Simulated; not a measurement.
# H6N2Si···HF···H2O: what the fields show

Input file:

```
crystal:
  periodic: [false, false, false]
  atoms:
    - { symbol: Si, position_ang: [0.3263, 0.333, 0.9951] }
    - { symbol: F, position_ang: [-0.3568, -1.5501, 1.0207] }
    - { symbol: H, position_ang: [1.5978, -0.3711, 0.922] }
    - { symbol: H, position_ang: [-0.9381, 0.5565, 1.6741] }
    - { symbol: "N", position_ang: [0.9676, 1.9295, 1.1796] }
    - { symbol: H, position_ang: [-0.7586, -0.904, -1.3206] }
    - { symbol: "N", position_ang: [-0.2653, 0.3085, -1.0416] }
    - { symbol: H, position_ang: [-0.8268, -1.9781, -0.0002] }
    - { symbol: O, position_ang: [-1.1348, -2.1221, -1.2251] }
    - { symbol: H, position_ang: [1.8902, 2.194, 0.8824] }
    - { symbol: H, position_ang: [0.3928, 2.7399, 1.3312] }
    - { symbol: H, position_ang: [-0.9859, 0.9972, -1.1903] }
    - { symbol: H, position_ang: [0.5162, 0.522, -1.6425] }
    - { symbol: H, position_ang: [-0.4245, -2.6554, -1.5848] }
magnetization:
  spin_polarized: true
basis:
  gaussian: { orbitals: def2-SVP }
hamiltonian:
  xc: { name: BHLYP }
  dispersion: d4
relax:
  f_tol: 0.15
  max_steps: 25
  restrain:
    - { distance: [0, 6], at: 1.82, k: 30.0 }
    - { distance: [5, 8], at: 0.97, k: 30.0 }
    - { distance: [7, 1], at: 0.88, k: 30.0 }
    - { distance: [0, 1], at: 2.98, k: 30.0 }
    - { distance: [5, 6], at: 2.32, k: 30.0 }
    - { distance: [7, 8], at: 2.27, k: 30.0 }
output:
  orbitals: {}
```

Command:

```sh
dft run input.yaml --threads 4 --pin off --max-ram 5120MiB --backend cpu --events-out ev --progress --plain --runs-dir out
```

The fields are those of the run's last geometry, not of the input's.

Not at a stationary point (largest force 1.2 eV/Å).

The calculation used UKS BHLYP-D4/def2-SVP.

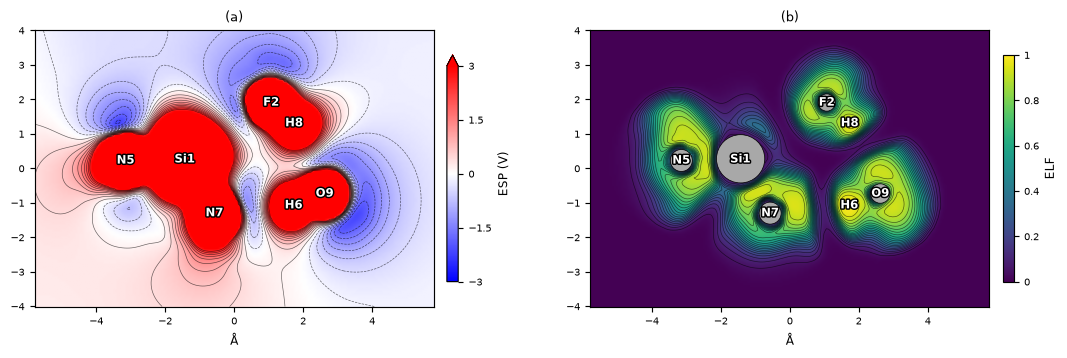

Figure 1. (a) molecular electrostatic potential; (b) electron localisation function on the plane of atoms N5, Si1 and N7. Grey discs cover the atomic cores in the ELF map.

What do the fields say about this system?

- The section cuts through Si, F, N, H and O sites.
- N7···H6 (2.31 Å): the ELF dips to about 0.10 between them; by its geometry a hydrogen bond between the two molecules, with no shared pair.
- Si–N (1.72 Å): the ELF peaks at about 0.90 between the atoms: a shared but strongly polarised pair.
- F–H (0.91 Å): the ELF climbs to about 1 towards the hydrogen, as it does in any bond to H (a covalent bond by its length).
- Si–N (1.79 Å): the ELF peaks at about 0.95 between the atoms; a polar covalent bond.
- O–H (0.96 Å): the ELF climbs to about 1 towards the hydrogen; a covalent bond by its length.
- The ELF also peaks beside O9, N5 and F2, away from the bonds: lone-pair regions.
- Outside the dense part of the complex the potential is most negative (−2.1 V) near O9.

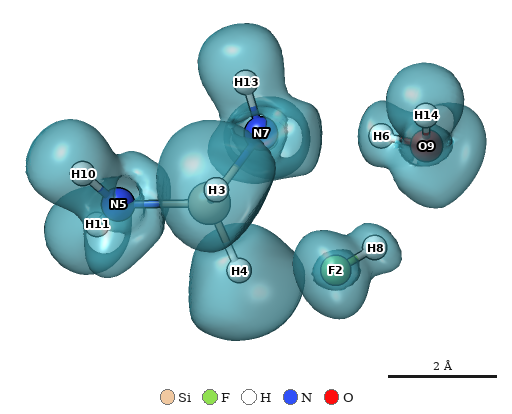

Figure 2. Isosurface of the ELF at 0.75 (cyan), seen at a tilt. Core shells and regions of very low density are left out.

Where are the electrons localised?

The ELF exceeds this value in two regions around hydrogen nuclei, one joined region spread over several atoms (F, H), in which their bonds and any lone pairs are merged, two joined regions spread over several atoms (H, N), in which their bonds and any lone pairs are merged and one joined region spread over several atoms (H, O), in which their bonds and any lone pairs are merged.

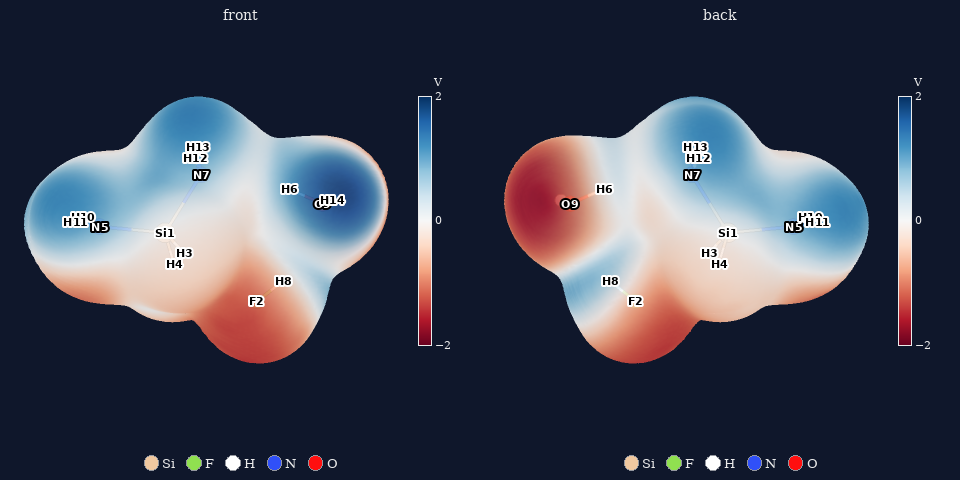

Figure 3. The molecular electrostatic potential painted on the density surface at 0.001 e/bohr³, seen from the front and from behind; the colour scale runs from red (negative) to blue (positive).

Where is the surface potential most negative and most positive?

The most negative region (about −1.6 V, or −37 kcal/mol for a unit charge) lies over O9, the most positive (about +1.7 V, or +39 kcal/mol for a unit charge) over H14. O9 is a likely acceptor of a hydrogen bond.

The BHLYP-D4/def2-SVP relaxation behind this (14 atoms in its input) needed 54 s on 4 threads of Arm Neoverse V1, with a peak memory of 0.39 GiB. The host was shared, and the program was a development build.
